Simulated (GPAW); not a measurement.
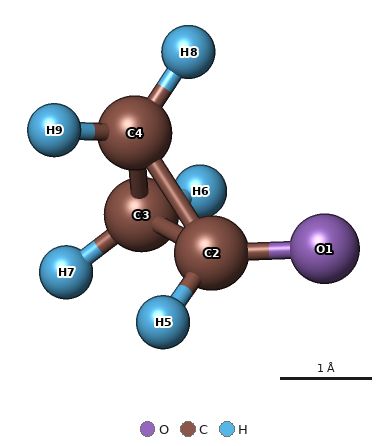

Figure 1. The structure as given in the input (ball-and-stick view, seen at a tilt; atoms are numbered from 1 in the order of the input).

C₃H₅O: calculation of the molecule and its ions

- system: C₃H₅O, multiplicity 2, SMILES [O]C1CC1
- method: BEEF-vdW/plane waves, UKS, scalar-relativistic datasets (GPAW 26.7.0)

The geometry comes from this level: GFN2-xTB.

Input file (calc.py)
```python
from ase.io.zmatrix import parse_zmatrix
from gpaw import GPAW, PW

system = parse_zmatrix("""
O
C 1 1.253314
C 2 1.590873 1 120.54411
C 3 1.456875 2 62.74494 1 -107.7126
H 2 1.09835 1 119.86773 3 147.85189
H 3 1.078596 4 118.7041 2 -103.43738
H 3 1.078695 6 115.9593 4 154.52975
H 4 1.078462 3 118.65797 6 0.05311
H 4 1.078692 8 115.97475 3 -154.46737
""")
system.set_cell([10.0, 10.0, 10.0])
system.center()

energies = {}
for name, charge, unpaired in [('neutral', 0, 1), ('oxidised', 1, 0)]:
    system.set_initial_magnetic_moments([unpaired / len(system)] * len(system))
    gpaw_calc = GPAW(mode=PW(600),
                     xc='BEEF-vdW',
                     charge=charge,
                     occupations={'name': 'fermi-dirac', 'width': 0.0, 'fixmagmom': unpaired > 0},
                     maxiter=120,
                     symmetry='off',
                     txt='-')
    system.calc = gpaw_calc
    energies[name] = system.get_potential_energy()
    print(f'{name:10} {energies[name]:12.5f} eV')

ip = energies['oxidised'] - energies['neutral']
print(f'Vertical IP = {ip:.3f} eV')
```

Hardware: 1 thread of Arm Neoverse V2, 112 GiB of memory available, shared host.

Launched with:
```bash
OMP_NUM_THREADS=1 python calc.py
```

What the program printed
```
__  _  _
 | _ |_)|_||  |
 |__||  | ||/\| - 26.7.0

units:  Angstrom and eV
cores:  1
OpenMP: False

Versions:
  Python: 3.12.14
  ASE:    3.29.0
  Numpy:  2.5.5
  Scipy:  1.18.1
  Libxc:  7.0.0

        _gpaw.cpython-312-aarch64-linux-gnu.so

Input parameters:
  mode=PW(ecut=600.0),
  charge=0.0,
  maxiter=120,
  occupations=Occupations(name='fermi-dirac', width=0.0, fixmagmom=True),
  symmetry=Symmetry(point_group=False, time_reversal=False),
  xc=XC(name='BEEF-vdW')

Diagonalizing LCAO Hamiltonian
Converting LCAO to pw mode
       .------------------------.
      /|                        |
     / |                        |
    /  |                        |
   /   |                        |
  /    |                        |
 *     |                        |
 |     |         H   H          |
 |     |        H C             |
 |     |    O   C               |
 |     |         HC H           |
 |     |                        |
 |     .------------------------.
 |    /                        /
 |   /                        /
 |  /                        /
 | /                        /
 |/                        /
 *------------------------*

Atoms  # Å, Bohr magnetons
|   | symbol |        x |        y |        z |    initial magnetic moments |
|---|--------|----------|----------|----------|-----------------------------|
| 0 |      O | 3.535583 | 4.281291 | 5.702776 | ( 0.0000,  0.0000,  0.1111) |
| 1 |      C | 4.788897 | 4.281291 | 5.702776 | ( 0.0000,  0.0000,  0.1111) |
| 2 |      C | 5.597381 | 5.651411 | 5.702776 | ( 0.0000,  0.0000,  0.1111) |
| 3 |      C | 5.597676 | 4.876563 | 4.469044 | ( 0.0000,  0.0000,  0.1111) |
| 4 |      H | 5.335875 | 3.474863 | 6.209591 | ( 0.0000,  0.0000,  0.1111) |
| 5 |      H | 4.968077 | 6.525137 | 5.765610 | ( 0.0000,  0.0000,  0.1111) |
| 6 |      H | 6.463874 | 5.646407 | 6.345230 | ( 0.0000,  0.0000,  0.1111) |
| 7 |      H | 4.969037 | 5.200371 | 3.654770 | ( 0.0000,  0.0000,  0.1111) |
| 8 |      H | 6.464417 | 4.295966 | 4.194738 | ( 0.0000,  0.0000,  0.1111) |

Unit cell  # Å
| periodic |         x |         y |         z |   lengths |    angles |
|----------|-----------|-----------|-----------|-----------|-----------|
|       no | 10.000000 |  0.000000 |  0.000000 | 10.000000 | 90.000000 |
|       no |  0.000000 | 10.000000 |  0.000000 | 10.000000 | 90.000000 |
|       no |  0.000000 |  0.000000 | 10.000000 | 10.000000 | 90.000000 |

Number of symmetries: 1
Symmetry operations  # r_c * U_cc + t_c -> r_c
|   | kind |            matrix            |
|---|------|------------------------------|
| 0 |  E   |  1, 0, 0,  0, 1, 0,  0, 0, 1 |

BZ-sampling:
  Number of BZ points: 1
  Number of IBZ points: 1

  Monkhorst-Pack size: [1, 1, 1]
  Monkhorst-Pack shift: [0, 0, 0]

K-points  # in reciprocal-cell coordinates
|   |                                coordinates |     weight |
|---|--------------------------------------------|------------|
| 0 | (  0.00000000,   0.00000000,   0.00000000) | 1.00000000 |

Plane wave coefficients: 16686
Cutoff: 600.0 eV

Spin-components: 2 (collinear spins)
Bands:           19
Projectors:      35
Spin-degeneracy: 1
Datatype:        float64

  Storage: CPU
  Wave functions: 10_145_088 bytes (10_145_088 per core)
  Projectors: 8_276_256 bytes (8_276_256 per core)

Parallelization:
  kpt:    1
  domain: 1
  band:   1

Density:
  Valence electrons: 23.0
  Components: 2
  Grid points: [60 60 60]
  Charge: 0.0  # |e|

Potential:
  Grid points: [60 60 60]

species:
  O:
    name:    Oxygen
    Z:       8.0
    valence: 6
    core:    2
    charge:  0.0  # [|e|]
    file:    O.PBE.gz
    compensation charges:
      type: gauss
      rc: 0.21  # [Å]
      lmax: 2
    cutoffs:
      filter: 1.17  # [Å]
      core: 0.83  # [Å]
    projectors
    | kind |    occ | energy [eV] | rcut [Å] |
    |------|--------|-------------|----------|
    |   2s |  2.000 |     -23.961 |    0.688 |
    |   2p |  4.000 |      -9.029 |    0.598 |
    |    s |        |       3.251 |    0.688 |
    |    p |        |      18.182 |    0.598 |
    |    d |        |       0.000 |    0.619 |

    Using partial waves for O as LCAO basis

  C:
    name:    Carbon
    Z:       6.0
    valence: 4
    core:    2
    charge:  0.0  # [|e|]
    file:    C.PBE.gz
    compensation charges:
      type: gauss
      rc: 0.20  # [Å]
      lmax: 2
    cutoffs:
      filter: 1.14  # [Å]
      core: 1.14  # [Å]
    projectors
    | kind |    occ | energy [eV] | rcut [Å] |
    |------|--------|-------------|----------|
    |   2s |  2.000 |     -13.751 |    0.635 |
    |   2p |  2.000 |      -5.284 |    0.635 |
    |    s |        |      13.461 |    0.635 |
    |    p |        |      21.927 |    0.635 |
    |    d |        |       0.000 |    0.635 |

    Using partial waves for C as LCAO basis

  H:
    name:    Hydrogen
    Z:       1.0
    valence: 1
    core:    0
    charge:  0.0  # [|e|]
    file:    H.PBE.gz
    compensation charges:
      type: gauss
      rc: 0.15  # [Å]
      lmax: 2
    cutoffs:
      filter: 0.85  # [Å]
      core: 0.53  # [Å]
    projectors
    | kind |    occ | energy [eV] | rcut [Å] |
    |------|--------|-------------|----------|
    |   1s |  1.000 |      -6.494 |    0.476 |
    |    s |        |      20.717 |    0.476 |
    |    p |        |       0.000 |    0.476 |

    Using partial waves for H as LCAO basis

Reference energy: -5186.187459  # eV

eigensolver:
  PPCG
  Converge bands: occupied
  niter=2

density mixing:
  MSR1-Mixer
  Pratt-step length: 0.05
  Maximum mixing coefficient: 0.75
  Old densities: 10
  SVD Regularization: 0.005
  Good broyden scale: 1.0
  Trust region scale: 1.0
  Backstep threshold: 4.0
  History deletion threshold: 6.0
  Fourier metric: weight=20.0, sigma=0.015

occupation numbers:
  Fixed magnetic moment: 1.000
  # Zero width

poisson solver:
  ecut: 4800.0  # eV

xc functional:
  name: BEEF-vdW with 2 nearest neighbor stencil

Initialization done in: 7.910 s

convergence criteria:
- Maximum [total energy] change in last 3 cyles: 0.0005 eV / valence electron
- Maximum integral of absolute [dens]ity change: 0.0001 electrons / valence electron
- Maximum integral of absolute [eigenst]ate change: 4e-08 eV^2 / valence electron
maximum number of iterations: 120

SCF iterations
|iter     |     time |      energy | eigst |  dens |  magmom |
|---------|----------|-------------|-------|-------|---------|
|iter:   1| 00:00:08 |  -91.656540 | +0.70 |       |  +0.9982|
|iter:   2| 00:00:15 |  -91.008119 | -1.10 | -0.56 |  +0.9983|
|iter:   3| 00:00:22 |  -88.075779 | -0.41 | -0.59 |  +0.9995|
|iter:   4| 00:00:28 |  -87.943704 | -0.68 | -1.07 |  +0.9997|
|iter:   5| 00:00:35 |  -87.642899 | -1.25 | -1.19 |  +0.9998|
|iter:   6| 00:00:42 |  -87.657441 | -2.65 | -1.57 |  +1.0000|
|iter:   7| 00:00:49 |  -87.660344 | -3.55 | -2.07 |  +1.0000|
|iter:   8| 00:00:55 |  -87.661205c| -4.08 | -2.43 |  +1.0000|
|iter:   9| 00:01:02 |  -87.661296c| -4.61 | -2.89 |  +1.0000|
|iter:  10| 00:01:09 |  -87.661304c| -5.64 | -3.36 |  +1.0000|
|iter:  11| 00:01:15 |  -87.661304c| -6.64 | -3.88 |  +1.0000|
|iter:  12| 00:01:22 |  -87.661305c| -7.63c| -4.40c|  +1.0000|

Converged in 12 steps
SCF loop duration: 74.638 s (6.220 s/step)
Energy contributions relative to reference atoms: (reference = -5186.187459)

Energy contributions:
  Kinetic:          59.967686
  Coulomb:         -61.676903
  Zero:              0.170775
  External:          0.000000
  Xc:              -86.122862
  Entropy:           0.000000
  Spinorbit:         0.000000
  ----------------------------
  Free energy:     -87.661305
  Extrapolated:    -87.661305

dipole moment: (0.631070, 0.171971, -0.108095)  # |e|*Ang

Total magnetic moment: (0.000000, 0.000000, 1.000000)

Local magnetic moments
|        x |        y |         z |
|----------|----------|-----------|
| 0.000000 | 0.000000 |  0.327438 |  # O    0
| 0.000000 | 0.000000 |  0.023995 |  # C    1
| 0.000000 | 0.000000 |  0.074384 |  # C    2
| 0.000000 | 0.000000 |  0.074294 |  # C    3
| 0.000000 | 0.000000 | -0.001987 |  # H    4
| 0.000000 | 0.000000 | -0.000706 |  # H    5
| 0.000000 | 0.000000 |  0.003813 |  # H    6
| 0.000000 | 0.000000 | -0.000697 |  # H    7
| 0.000000 | 0.000000 |  0.003815 |  # H    8

Fermi levels: -2.426, -4.789
Eigenvalues  # (at kpt = [0.000, 0.000, 0.000])
| band index |      eig [eV] | occ [0-1] |      eig [eV] | occ [0-1] |
|------------|---------------|-----------|---------------|-----------|
|          0 |       -25.963 |     1.000 |       -25.354 |     1.000 |
|        ... |               |           |               |           |
|          4 |       -12.776 |     1.000 |       -12.615 |     1.000 |
|          5 |       -11.615 |     1.000 |       -11.445 |     1.000 |
|          6 |       -10.098 |     1.000 |        -9.852 |     1.000 |
|          7 |        -9.975 |     1.000 |        -9.516 |     1.000 |
|          8 |        -9.494 |     1.000 |        -8.864 |     1.000 |
|          9 |        -9.076 |     1.000 |        -8.826 |     1.000 |
|         10 |        -5.977 |     1.000 |        -5.616 |     1.000 |
|         11 |        -5.458 |     1.000 |        -4.119 |     0.000 |
|         12 |        -0.733 |     0.000 |        -0.695 |     0.000 |
|         13 |         0.000 |     0.000 |         0.030 |     0.000 |
|         14 |         0.210 |     0.000 |         0.281 |     0.000 |
|         15 |         0.459 |     0.000 |         0.502 |     0.000 |
|         16 |         0.863 |     0.000 |         0.901 |     0.000 |
|         17 |         0.925 |     0.000 |         0.962 |     0.000 |
|         18 |         1.019 |     0.000 |         1.061 |     0.000 |

Gap: 3.385 eV
Transition (v -> c):
  (s=1, k=0, n=11, [0.00, 0.00, 0.00]) -> (s=0, k=0, n=12, [0.00, 0.00, 0.00])
No difference between direct/indirect transitions
vacuum-level: 0.437  # V
neutral       -87.66130 eV
  __  _  _
 | _ |_)|_||  |
 |__||  | ||/\| - 26.7.0

units:  Angstrom and eV
cores:  1
OpenMP: False

Versions:
  Python: 3.12.14
  ASE:    3.29.0
  Numpy:  2.5.5
  Scipy:  1.18.1
  Libxc:  7.0.0

        _gpaw.cpython-312-aarch64-linux-gnu.so

Input parameters:
  mode=PW(ecut=600.0),
  charge=1,
  maxiter=120,
  occupations=Occupations(name='fermi-dirac', width=0.0, fixmagmom=False),
  symmetry=Symmetry(point_group=False, time_reversal=False),
  xc=XC(name='BEEF-vdW')

Diagonalizing LCAO Hamiltonian
Converting LCAO to pw mode
       .------------------------.
      /|                        |
     / |                        |
    /  |                        |
   /   |                        |
  /    |                        |
 *     |                        |
 |     |         H   H          |
 |     |        H C             |
 |     |    O   C               |
 |     |         HC H           |
 |     |                        |
 |     .------------------------.
 |    /                        /
 |   /                        /
 |  /                        /
 | /                        /
 |/                        /
 *------------------------*

Atoms  # Å, Bohr magnetons
|   | symbol |        x |        y |        z |    initial magnetic moments |
|---|--------|----------|----------|----------|-----------------------------|
| 0 |      O | 3.535583 | 4.281291 | 5.702776 | ( 0.0000,  0.0000,  0.0000) |
| 1 |      C | 4.788897 | 4.281291 | 5.702776 | ( 0.0000,  0.0000,  0.0000) |
| 2 |      C | 5.597381 | 5.651411 | 5.702776 | ( 0.0000,  0.0000,  0.0000) |
| 3 |      C | 5.597676 | 4.876563 | 4.469044 | ( 0.0000,  0.0000,  0.0000) |
| 4 |      H | 5.335875 | 3.474863 | 6.209591 | ( 0.0000,  0.0000,  0.0000) |
| 5 |      H | 4.968077 | 6.525137 | 5.765610 | ( 0.0000,  0.0000,  0.0000) |
| 6 |      H | 6.463874 | 5.646407 | 6.345230 | ( 0.0000,  0.0000,  0.0000) |
| 7 |      H | 4.969037 | 5.200371 | 3.654770 | ( 0.0000,  0.0000,  0.0000) |
| 8 |      H | 6.464417 | 4.295966 | 4.194738 | ( 0.0000,  0.0000,  0.0000) |

Unit cell  # Å
| periodic |         x |         y |         z |   lengths |    angles |
|----------|-----------|-----------|-----------|-----------|-----------|
|       no | 10.000000 |  0.000000 |  0.000000 | 10.000000 | 90.000000 |
|       no |  0.000000 | 10.000000 |  0.000000 | 10.000000 | 90.000000 |
|       no |  0.000000 |  0.000000 | 10.000000 | 10.000000 | 90.000000 |

Number of symmetries: 1
Symmetry operations  # r_c * U_cc + t_c -> r_c
|   | kind |            matrix            |
|---|------|------------------------------|
| 0 |  E   |  1, 0, 0,  0, 1, 0,  0, 0, 1 |

BZ-sampling:
  Number of BZ points: 1
  Number of IBZ points: 1

  Monkhorst-Pack size: [1, 1, 1]
  Monkhorst-Pack shift: [0, 0, 0]

K-points  # in reciprocal-cell coordinates
|   |                                coordinates |     weight |
|---|--------------------------------------------|------------|
| 0 | (  0.00000000,   0.00000000,   0.00000000) | 1.00000000 |

Plane wave coefficients: 16686
Cutoff: 600.0 eV

Spin-components: 1 (collinear spins)
Bands:           18
Projectors:      35
Spin-degeneracy: 2
Datatype:        float64

  Storage: CPU
  Wave functions: 4_805_568 bytes (4_805_568 per core)
  Projectors: 8_276_256 bytes (8_276_256 per core)

Parallelization:
  kpt:    1
  domain: 1
  band:   1

Density:
  Valence electrons: 23.0
  Components: 1
  Grid points: [60 60 60]
  Charge: 1.0  # |e|

Potential:
  Grid points: [60 60 60]

species:
  O:
    name:    Oxygen
    Z:       8.0
    valence: 6
    core:    2
    charge:  0.0  # [|e|]
    file:    O.PBE.gz
    compensation charges:
      type: gauss
      rc: 0.21  # [Å]
      lmax: 2
    cutoffs:
      filter: 1.17  # [Å]
      core: 0.83  # [Å]
    projectors
    | kind |    occ | energy [eV] | rcut [Å] |
    |------|--------|-------------|----------|
    |   2s |  2.000 |     -23.961 |    0.688 |
    |   2p |  4.000 |      -9.029 |    0.598 |
    |    s |        |       3.251 |    0.688 |
    |    p |        |      18.182 |    0.598 |
    |    d |        |       0.000 |    0.619 |

    Using partial waves for O as LCAO basis

  C:
    name:    Carbon
    Z:       6.0
    valence: 4
    core:    2
    charge:  0.0  # [|e|]
    file:    C.PBE.gz
    compensation charges:
      type: gauss
      rc: 0.20  # [Å]
      lmax: 2
    cutoffs:
      filter: 1.14  # [Å]
      core: 1.14  # [Å]
    projectors
    | kind |    occ | energy [eV] | rcut [Å] |
    |------|--------|-------------|----------|
    |   2s |  2.000 |     -13.751 |    0.635 |
    |   2p |  2.000 |      -5.284 |    0.635 |
    |    s |        |      13.461 |    0.635 |
    |    p |        |      21.927 |    0.635 |
    |    d |        |       0.000 |    0.635 |

    Using partial waves for C as LCAO basis

  H:
    name:    Hydrogen
    Z:       1.0
    valence: 1
    core:    0
    charge:  0.0  # [|e|]
    file:    H.PBE.gz
    compensation charges:
      type: gauss
      rc: 0.15  # [Å]
      lmax: 2
    cutoffs:
      filter: 0.85  # [Å]
      core: 0.53  # [Å]
    projectors
    | kind |    occ | energy [eV] | rcut [Å] |
    |------|--------|-------------|----------|
    |   1s |  1.000 |      -6.494 |    0.476 |
    |    s |        |      20.717 |    0.476 |
    |    p |        |       0.000 |    0.476 |

    Using partial waves for H as LCAO basis

Reference energy: -5186.187459  # eV

eigensolver:
  PPCG
  Converge bands: occupied
  niter=2

density mixing:
  MSR1-Mixer
  Pratt-step length: 0.05
  Maximum mixing coefficient: 0.75
  Old densities: 10
  SVD Regularization: 0.005
  Good broyden scale: 1.0
  Trust region scale: 1.0
  Backstep threshold: 4.0
  History deletion threshold: 6.0
  Fourier metric: weight=20.0, sigma=0.015

occupation numbers:
  # Zero width

poisson solver:
  ecut: 4800.0  # eV
  # using Gaussian-shaped compensation charge: e^(-alpha r^2)
  alpha: 0.12895789923598897   # bohr^-2
xc functional:
  name: BEEF-vdW with 2 nearest neighbor stencil

Initialization done in: 6.536 s

convergence criteria:
- Maximum [total energy] change in last 3 cyles: 0.0005 eV / valence electron
- Maximum integral of absolute [dens]ity change: 0.0001 electrons / valence electron
- Maximum integral of absolute [eigenst]ate change: 4e-08 eV^2 / valence electron
maximum number of iterations: 120

SCF iterations
|iter     |     time |      energy | eigst |  dens |
|---------|----------|-------------|-------|-------|
|iter:   1| 00:01:29 |  -84.424153 | +0.83 |       |
|iter:   2| 00:01:34 |  -83.518362 | -0.96 | -0.59 |
|iter:   3| 00:01:39 |  -79.228041 | -0.28 | -0.63 |
|iter:   4| 00:01:44 |  -79.727635 | -0.48 | -1.11 |
|iter:   5| 00:01:49 |  -78.226050 | -0.96 | -1.06 |
|iter:   6| 00:01:54 |  -78.229818 | -2.17 | -1.64 |
|iter:   7| 00:01:59 |  -78.229298c| -3.51 | -2.08 |
|iter:   8| 00:02:04 |  -78.229884c| -4.20 | -2.54 |
|iter:   9| 00:02:09 |  -78.229891c| -5.30 | -3.07 |
|iter:  10| 00:02:14 |  -78.229895c| -5.85 | -3.41 |
|iter:  11| 00:02:19 |  -78.229896c| -7.01 | -3.92 |
|iter:  12| 00:02:24 |  -78.229896c| -8.03c| -4.49c|

Converged in 12 steps
SCF loop duration: 55.696 s (4.641 s/step)
Energy contributions relative to reference atoms: (reference = -5186.187459)

Energy contributions:
  Kinetic:          50.030989
  Coulomb:         -52.361829
  Zero:              0.173528
  External:          0.000000
  Xc:              -76.072583
  Entropy:           0.000000
  Spinorbit:         0.000000
  ----------------------------
  Free energy:     -78.229896
  Extrapolated:    -78.229896

dipole moment: (5.618650, 4.956455, 5.283660)  # |e|*Ang

Fermi level: -12.984
Eigenvalues  # (at kpt = [0.000, 0.000, 0.000])
| band index |      eig [eV] | occ [0-2] |
|------------|---------------|-----------|
|          0 |       -33.777 |     2.000 |
|        ... |               |           |
|          3 |       -21.696 |     2.000 |
|          4 |       -19.888 |     2.000 |
|          5 |       -18.806 |     2.000 |
|          6 |       -17.405 |     2.000 |
|          7 |       -17.278 |     2.000 |
|          8 |       -16.298 |     2.000 |
|          9 |       -16.283 |     2.000 |
|         10 |       -13.369 |     2.000 |
|         11 |       -12.598 |     0.000 |
|         12 |        -5.350 |     0.000 |
|         13 |        -4.962 |     0.000 |
|         14 |        -4.798 |     0.000 |
|         15 |        -4.429 |     0.000 |
|         16 |        -4.394 |     0.000 |
|         17 |        -3.765 |     0.000 |

Gap: 0.771 eV
Transition (v -> c):
  (s=0, k=0, n=10, [0.00, 0.00, 0.00]) -> (s=0, k=0, n=11, [0.00, 0.00, 0.00])
No difference between direct/indirect transitions
vacuum-level: -1.895  # V
oxidised      -78.22990 eV
Vertical IP = 9.431 eV
```

Results in brief

```json
{"quantity": "outcome", "value": "converged"}
{"quantity": "ionisation energy", "value": "9.43 eV"}
{"quantity": "wall time", "value": "2.4 min"}
{"quantity": "peak memory", "value": "1.8 GiB"}
```
